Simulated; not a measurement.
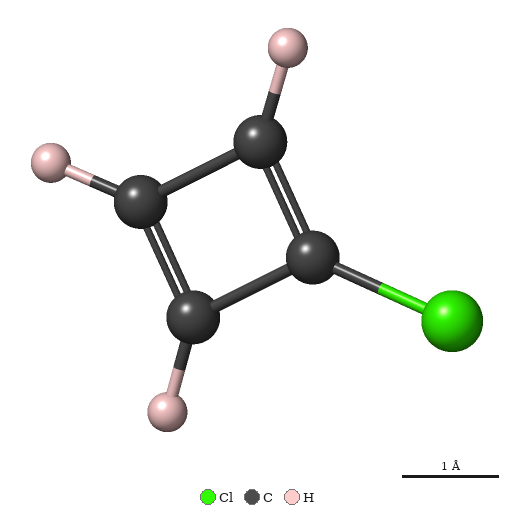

The structure as it stands in the input.

Input file:

```yaml
crystal:
  periodic: [false, false, false]
  atoms:
    - {symbol: Cl, position_ang: [-1.472634, -0.605376, 2.060556]}
    - {symbol: C, position_ang: [-0.480135, -0.166336, 0.767770]}
    - {symbol: C, position_ang: [0.488519, 0.720166, 0.571440]}
    - {symbol: C, position_ang: [0.596546, 0.195446, -0.899735]}
    - {symbol: C, position_ang: [-0.370783, -0.689834, -0.701681]}
    - {symbol: H, position_ang: [0.985294, 1.472574, 1.163311]}
    - {symbol: H, position_ang: [1.223539, 0.463486, -1.738389]}
    - {symbol: H, position_ang: [-0.878248, -1.447126, -1.278772]}
basis:
  gaussian: {orbitals: "6-31G*"}
magnetization: {spin_polarized: true, initial_magnetization: 0}
hamiltonian: {xc: {name: revPBE}, dispersion: d3bj}
md: {timestep: 0.5 fs, n_steps: 50, ensemble: nvt_langevin, temperature: 700, initial_velocities: maxwell_boltzmann, friction: 0.01, seed: 539}
```

Command:

```sh
dft run in.yaml --threads 2 --pin off --events-out ev --progress --plain --max-ram 4352MiB
```

Result (its end):

```
mean field -16711.47902904 eV, -614.1355268700 hartree, gradient 1.6e-5 eV, S^2 0.000000; 2 other end points of the search recorded, 0 dependent functions left out
the calculation of the forces begins
reference -16711.47905752 eV, -614.1355279167 hartree; 22, 22 occupied and 63, 63 virtual orbitals, 1007 factors
md step    50: t =    25.00 fs  T =   651.4 K  F+E_penalty+E_count = -16711.93034780 eV  E_kin = 0.673595 eV  (72 SCF iters)
Total energy: -16711.93037628 eV, -614.1521135750 hartree
Atom 0 at    -1.499996    -0.562180     2.208355 Å, force     1.032244     0.427620    -1.047922 eV/Å
Atom 1 at    -0.417795    -0.185713     0.844915 Å, force     0.041007    -0.772785    -1.064439 eV/Å
Atom 2 at     0.420668     0.786464     0.425028 Å, force     0.211418     0.691389     0.042899 eV/Å
Atom 3 at     0.697659     0.093929    -0.964902 Å, force    -1.288828    -1.270722     0.609455 eV/Å
Atom 4 at    -0.106277    -0.941042    -0.623345 Å, force    -0.368903     0.199351     0.840200 eV/Å
Atom 5 at     0.797018     1.736067     0.787049 Å, force    -0.039857     0.253967     0.373784 eV/Å
Atom 6 at     1.126927     0.298135    -1.949876 Å, force     0.343731     0.416788     0.342119 eV/Å
Atom 7 at    -0.507659    -1.859736    -1.058421 Å, force     0.069187     0.054393    -0.096096 eV/Å
Dipole moment:     0.139228     0.068547    -0.277066 e Å
```

The run converged.

The calculation behind this (8 atoms in its input) needed 2.7 min of wall time on 2 threads of Arm Neoverse V2. The host was shared with other jobs. The program was a development build.
